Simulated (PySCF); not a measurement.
# Li2⁺ with other numerical set-ups

Aim: see how much the energy and properties of Li2⁺ depend on the numerical set-up.

Method: each script names its method and basis; program: PySCF 2.14.0.

3 further runs of the same task are left out: 3 that didn't finish.

**1. Where the work starts**

Li2⁺: 2 atoms, charge 1, spin multiplicity 2.

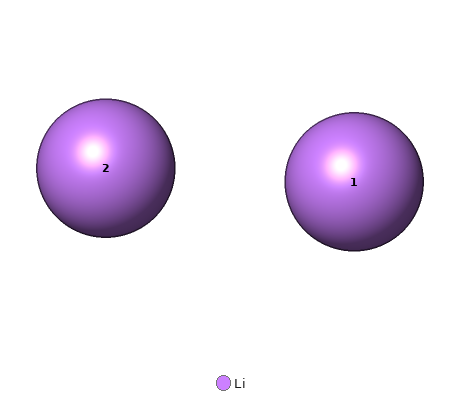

Start geometry, drawn with lithium purple; atoms are numbered from 1 in the order of the file.

**2. The run that the others are compared with**

The input, input.py:

```python
from pyscf import gto, scf, mcscf

mol = gto.M(
    atom='Li 0 0 0; Li 0 0 2.67',
    basis='crenbl',
    ecp={'Li': 'crenbl'},
    charge=1,
    spin=1,
    symmetry=True,
    verbose=4,
)
mf = scf.ROHF(mol)
mf = mf.density_fit(auxbasis='def2-universal-jkfit')
mf = mf.newton()
mf.kernel()
mc = mcscf.CASSCF(mf, 2, 1)
mc.kernel()
mc.analyze()
mf.dip_moment()
print('orbital energies (hartree):', mf.mo_energy[..., max(0, mol.nelec[1]-3):mol.nelec[0]+3].round(4))
```

Command:

```sh
$ OMP_NUM_THREADS=1 python input.py
```

Its log is not repeated here.

Base result: E(SCF) = -0.237320 Eh, 3 macro-iterations, E(CAS) − E(SCF) = 0.00000 Eh.

The bond length is a typed value, not an optimised one. The dipole of an ion depends on the origin.

**3. Density fitting auto**

Variant 1 changes density fitting: def2-universal-jkfit → auto.

Changes to input.py since step 2:

```diff
@@ -12,3 +12,3 @@
 mf = scf.ROHF(mol)
-mf = mf.density_fit(auxbasis='def2-universal-jkfit')
+mf = mf.density_fit()
 mf = mf.newton()
```

Command:

```sh
$ OMP_NUM_THREADS=1 python input.py
```

Log:

```text
PySCF version 2.14.0

[INPUT] verbose = 4
[INPUT] num. atoms = 2
[INPUT] num. electrons = 1
[INPUT] charge = 1
[INPUT] spin (= nelec alpha-beta = 2S) = 1
[INPUT] symmetry True subgroup None
[INPUT] Mole.unit = angstrom
[INPUT] Symbol           X                Y                Z      unit          X                Y                Z       unit  Magmom
[INPUT]  1 Li     0.000000000000   0.000000000000   0.000000000000 AA    0.000000000000   0.000000000000   0.000000000000 Bohr   0.0
[INPUT]  2 Li     0.000000000000   0.000000000000   2.670000000000 AA    0.000000000000   0.000000000000   5.045568752589 Bohr   0.0

nuclear repulsion = 0.198193711955056
point group symmetry = Dooh
symmetry origin: [0.         0.         2.52278438]
symmetry axis x: [1. 0. 0.]
symmetry axis y: [0. 1. 0.]
symmetry axis z: [0. 0. 1.]
num. orbitals of irrep A1g = 8
num. orbitals of irrep E1gx = 4
num. orbitals of irrep E1gy = 4
num. orbitals of irrep A1u = 8
num. orbitals of irrep E1uy = 4
num. orbitals of irrep E1ux = 4
number of shells = 16
number of NR pGTOs = 32
number of NR cGTOs = 32
basis = crenbl
ecp = {'Li': 'crenbl'}
Freeze 0 electrons in irreps []
    1 free electrons in irreps A1g E1gx E1gy A1u E1uy E1ux

******** <class 'pyscf.soscf.newton_ah.SecondOrderDFHF1e'> ********
method = SecondOrderDFHF1e
initial guess = minao
damping factor = 0
level_shift factor = 0
DIIS = <class 'pyscf.scf.diis.CDIIS'>
diis_start_cycle = 1
diis_space = 8
diis_damp = 0
SCF conv_tol = 1e-09
SCF conv_tol_grad = None
SCF max_cycles = 50
direct_scf = False
num. doubly occ = 0  num. singly occ = 1
******** <class 'pyscf.df.df_jk.DFHF1e'> Newton solver flags ********
SCF tol = 1e-09
conv_tol_grad = None
max. SCF cycles = 50
direct_scf = False
max_cycle_inner = 12
max_stepsize = 0.05
ah_start_tol = 1e+09
ah_level_shift = 0
ah_conv_tol = 1e-12
ah_lindep = 1e-14
ah_start_cycle = 1
ah_max_cycle = 40
ah_grad_trust_region = 2.5
kf_interval = 4
kf_trust_region = 5
canonicalization = True
Set conv_tol_grad to 3.16228e-05
******** <class 'pyscf.df.df.DF'> ********
auxbasis = None
ETB for Li: l = 0, exps = 0.05666 * 2^n , n = 0..7
ETB for Li: l = 1, exps = 0.05198732537840353 * 2^n , n = 0..6
ETB for Li: l = 2, exps = 0.0477 * 2^n , n = 0..5

WARN: Even tempered Gaussians are generated as DF auxbasis for  Li

Initial guess E= -0.211660033877955  |g|= 0.0634699
macro= 0  E= -0.237204758710086  delta_E= -0.0255447  |g|= 0.0658668  2 KF 10 JK
macro= 1  E= -0.237320364641593  delta_E= -0.000115606  |g|= 1.58057e-05  2 KF 6 JK
macro= 2  E= -0.237320364641593  delta_E= 1.11022e-16  |g|= 6.25591e-07  1 KF 2 JK
Canonicalize SCF orbitals
macro X = 3  E=-0.237320364641593  |g|= 6.25591e-07  total 6 KF 22 JK
converged SCF energy = -0.237320364641593

******** <class 'pyscf.mcscf.df.DFSymAdaptedCASSCF'> ********
CAS (1e+0e, 2o), ncore = 0, nvir = 30
max_cycle_macro = 50
max_cycle_micro = 4
conv_tol = 1e-07
conv_tol_grad = None
orbital rotation max_stepsize = 0.02
orbital rotation threshold for CI restart = 0.01
augmented hessian ah_max_cycle = 30
augmented hessian ah_conv_tol = 1e-12
augmented hessian ah_linear dependence = 1e-14
augmented hessian ah_level shift = 1e-08
augmented hessian ah_start_tol = 2.5
augmented hessian ah_start_cycle = 3
augmented hessian ah_grad_trust_region = 3
kf_trust_region = 3
kf_interval = 4
ci_response_space = 4
ci_grad_trust_region = 3
with_dep4 0
natorb = False
canonicalization = True
sorting_mo_energy = False
ao2mo_level = 2
internal_rotation = False
******** <class 'pyscf.fci.direct_spin1_symm.FCISolver'> ********
max. cycles = 50
conv_tol = 1e-08
davidson only = False
linear dependence = 1e-12
level shift = 0.001
max iter space = 12
nroots = 1
pspace_size = 400
spin = None
CI wfn symmetry = None
DFCASCI/DFCASSCF: density fitting for JK matrix and 2e integral transformation
Symmetries of active orbitals: A1g A1u
Active space CI wfn symmetry = A1g
CASCI E = -0.237320364641592  S^2 = 0.7500000
Set conv_tol_grad to 0.000316228
macro iter   1 (  1 JK    1 micro), CASSCF E = -0.237320364641592  dE =  0.00000000e+00  S^2 = 0.7500000
               |grad[o]|=6.2e-07  |grad[c]|=    0  |ddm|=    0  |maxRot[o]|=    0
1-step CASSCF converged in   1 macro (  1 JK   1 micro) steps
CASSCF canonicalization
Density matrix diagonal elements [1. 0.]
CASSCF energy = -0.237320364641592
CASCI E = -0.237320364641592  E(CI) = -0.435514076596649  S^2 = 0.7500000
Natural occ [1. 0.]
Natural orbital (expansion on meta-Lowdin AOs) in CAS space
               #1        #2
0 Li 2s         -0.61717  -0.66944
0 Li 3s          0.10205  -0.03802
0 Li 4s          0.08154  -0.07617
0 Li 5s          0.07675   0.03617
0 Li 2px        -0.00000   0.00000
0 Li 2py        -0.00000  -0.00000
0 Li 2pz         0.24583  -0.18924
0 Li 3px        -0.00000  -0.00000
0 Li 3py         0.00000   0.00000
0 Li 3pz         0.15251   0.04885
0 Li 4px        -0.00000  -0.00000
0 Li 4py         0.00000  -0.00000
0 Li 4pz         0.10632   0.04917
0 Li 5px        -0.00000   0.00000
0 Li 5py        -0.00000  -0.00000
0 Li 5pz        -0.03385  -0.05177
1 Li 2s         -0.61717   0.66944
1 Li 3s          0.10205   0.03802
1 Li 4s          0.08154   0.07617
1 Li 5s          0.07675  -0.03617
1 Li 2px         0.00000  -0.00000
1 Li 2py         0.00000   0.00000
1 Li 2pz        -0.24583  -0.18924
1 Li 3px        -0.00000   0.00000
1 Li 3py        -0.00000  -0.00000
1 Li 3pz        -0.15251   0.04885
1 Li 4px        -0.00000   0.00000
1 Li 4py        -0.00000   0.00000
1 Li 4pz        -0.10632   0.04917
1 Li 5px         0.00000  -0.00000
1 Li 5py         0.00000   0.00000
1 Li 5pz         0.03385  -0.05177
<mo_coeff-mcscf|mo_coeff-hf>  1      1        1.00000000
<mo_coeff-mcscf|mo_coeff-hf>  2      2        1.00000000
<mo_coeff-mcscf|mo_coeff-hf>  3      3        1.00000000
<mo_coeff-mcscf|mo_coeff-hf>  4      4        1.00000000
<mo_coeff-mcscf|mo_coeff-hf>  5      5        1.00000000
<mo_coeff-mcscf|mo_coeff-hf>  6      6        1.00000000
<mo_coeff-mcscf|mo_coeff-hf>  7      7        1.00000000
<mo_coeff-mcscf|mo_coeff-hf>  8      8        1.00000000
<mo_coeff-mcscf|mo_coeff-hf>  9      9        1.00000000
<mo_coeff-mcscf|mo_coeff-hf>  10     10       1.00000000
<mo_coeff-mcscf|mo_coeff-hf>  11     11       1.00000000
<mo_coeff-mcscf|mo_coeff-hf>  12     12       1.00000000
<mo_coeff-mcscf|mo_coeff-hf>  13     13       1.00000000
<mo_coeff-mcscf|mo_coeff-hf>  14     14       1.00000000
<mo_coeff-mcscf|mo_coeff-hf>  15     15       1.00000000
<mo_coeff-mcscf|mo_coeff-hf>  16     16       1.00000000
<mo_coeff-mcscf|mo_coeff-hf>  17     17       1.00000000
<mo_coeff-mcscf|mo_coeff-hf>  18     18       1.00000000
<mo_coeff-mcscf|mo_coeff-hf>  19     19       1.00000000
<mo_coeff-mcscf|mo_coeff-hf>  20     20       1.00000000
<mo_coeff-mcscf|mo_coeff-hf>  21     21       1.00000000
<mo_coeff-mcscf|mo_coeff-hf>  22     22       1.00000000
<mo_coeff-mcscf|mo_coeff-hf>  23     23       1.00000000
<mo_coeff-mcscf|mo_coeff-hf>  24     24       1.00000000
<mo_coeff-mcscf|mo_coeff-hf>  25     25       1.00000000
<mo_coeff-mcscf|mo_coeff-hf>  26     26       1.00000000
<mo_coeff-mcscf|mo_coeff-hf>  27     27       1.00000000
<mo_coeff-mcscf|mo_coeff-hf>  28     28       1.00000000
<mo_coeff-mcscf|mo_coeff-hf>  29     29       1.00000000
<mo_coeff-mcscf|mo_coeff-hf>  30     30       1.00000000
<mo_coeff-mcscf|mo_coeff-hf>  31     31       1.00000000
<mo_coeff-mcscf|mo_coeff-hf>  32     32       1.00000000
** Largest CI components **
  [alpha occ-orbitals] [beta occ-orbitals]            CI coefficient
  [0]                  []                              1.000000000000
 ** Mulliken pop on meta-lowdin orthogonal AOs  **
 ** Mulliken pop  **
pop of  0 Li 2s           0.38090
pop of  0 Li 3s           0.01042
pop of  0 Li 4s           0.00665
pop of  0 Li 5s           0.00589
pop of  0 Li 2px          0.00000
pop of  0 Li 2py          0.00000
pop of  0 Li 2pz          0.06043
pop of  0 Li 3px          0.00000
pop of  0 Li 3py          0.00000
pop of  0 Li 3pz          0.02326
pop of  0 Li 4px          0.00000
pop of  0 Li 4py          0.00000
pop of  0 Li 4pz          0.01130
pop of  0 Li 5px          0.00000
pop of  0 Li 5py          0.00000
pop of  0 Li 5pz          0.00115
pop of  1 Li 2s           0.38090
pop of  1 Li 3s           0.01042
pop of  1 Li 4s           0.00665
pop of  1 Li 5s           0.00589
pop of  1 Li 2px          0.00000
pop of  1 Li 2py          0.00000
pop of  1 Li 2pz          0.06043
pop of  1 Li 3px          0.00000
pop of  1 Li 3py          0.00000
pop of  1 Li 3pz          0.02326
pop of  1 Li 4px          0.00000
pop of  1 Li 4py          0.00000
pop of  1 Li 4pz          0.01130
pop of  1 Li 5px          0.00000
pop of  1 Li 5py          0.00000
pop of  1 Li 5pz          0.00115
 ** Mulliken atomic charges  **
charge of    0Li =      0.50000
charge of    1Li =      0.50000
Mulliken spin population analysis on meta-Lowdin AOs:
 ** Mulliken pop on meta-lowdin orthogonal AOs  **
 ** Mulliken pop  **
pop of  0 Li 2s           0.38090
pop of  0 Li 3s           0.01042
pop of  0 Li 4s           0.00665
pop of  0 Li 5s           0.00589
pop of  0 Li 2px          0.00000
pop of  0 Li 2py          0.00000
pop of  0 Li 2pz          0.06043
pop of  0 Li 3px          0.00000
pop of  0 Li 3py          0.00000
pop of  0 Li 3pz          0.02326
pop of  0 Li 4px          0.00000
pop of  0 Li 4py          0.00000
pop of  0 Li 4pz          0.01130
pop of  0 Li 5px          0.00000
pop of  0 Li 5py          0.00000
pop of  0 Li 5pz          0.00115
pop of  1 Li 2s           0.38090
pop of  1 Li 3s           0.01042
pop of  1 Li 4s           0.00665
pop of  1 Li 5s           0.00589
pop of  1 Li 2px          0.00000
pop of  1 Li 2py          0.00000
pop of  1 Li 2pz          0.06043
pop of  1 Li 3px          0.00000
pop of  1 Li 3py          0.00000
pop of  1 Li 3pz          0.02326
pop of  1 Li 4px          0.00000
pop of  1 Li 4py          0.00000
pop of  1 Li 4pz          0.01130
pop of  1 Li 5px          0.00000
pop of  1 Li 5py          0.00000
pop of  1 Li 5pz          0.00115
 ** Mulliken atomic charges  **
charge of    0Li =      0.50000
charge of    1Li =      0.50000
spop of 0 Li 2s         0.38090
spop of 0 Li 3s         0.01042
spop of 0 Li 4s         0.00665
spop of 0 Li 5s         0.00589
spop of 0 Li 2px        0.00000
spop of 0 Li 2py        0.00000
spop of 0 Li 2pz        0.06043
spop of 0 Li 3px        0.00000
spop of 0 Li 3py        0.00000
spop of 0 Li 3pz        0.02326
spop of 0 Li 4px        0.00000
spop of 0 Li 4py        0.00000
spop of 0 Li 4pz        0.01130
spop of 0 Li 5px        0.00000
spop of 0 Li 5py        0.00000
spop of 0 Li 5pz        0.00115
spop of 1 Li 2s         0.38090
spop of 1 Li 3s         0.01042
spop of 1 Li 4s         0.00665
spop of 1 Li 5s         0.00589
spop of 1 Li 2px        0.00000
spop of 1 Li 2py        0.00000
spop of 1 Li 2pz        0.06043
spop of 1 Li 3px        0.00000
spop of 1 Li 3py        0.00000
spop of 1 Li 3pz        0.02326
spop of 1 Li 4px        0.00000
spop of 1 Li 4py        0.00000
spop of 1 Li 4pz        0.01130
spop of 1 Li 5px        0.00000
spop of 1 Li 5py        0.00000
spop of 1 Li 5pz        0.00115
Mulliken atomic spins:
spin of  0Li =      0.50000
spin of  1Li =      0.50000

WARN: System has nonzero charge 1; the dipole moment is origin-dependent.
Location of origin: [0. 0. 0.]

Dipole moment(X, Y, Z, Debye):  0.00000,  0.00000,  6.41228
orbital energies (hartree): [-0.2764 -0.127  -0.113  -0.113 ]
```

Run time: 0.93 s. Hardware: 1 thread of Intel Xeon Platinum 8375C at 2.90GHz, shared host.

This run: E(SCF) = -0.237320 Eh (no change), 3 macro-iterations, E(CAS) − E(SCF) = 0.00000 Eh.

Natural occupations of the active orbitals: 1.00, 0.00. All lie within 0.1 of a whole number.

(Part 1 of 4 ends here.)
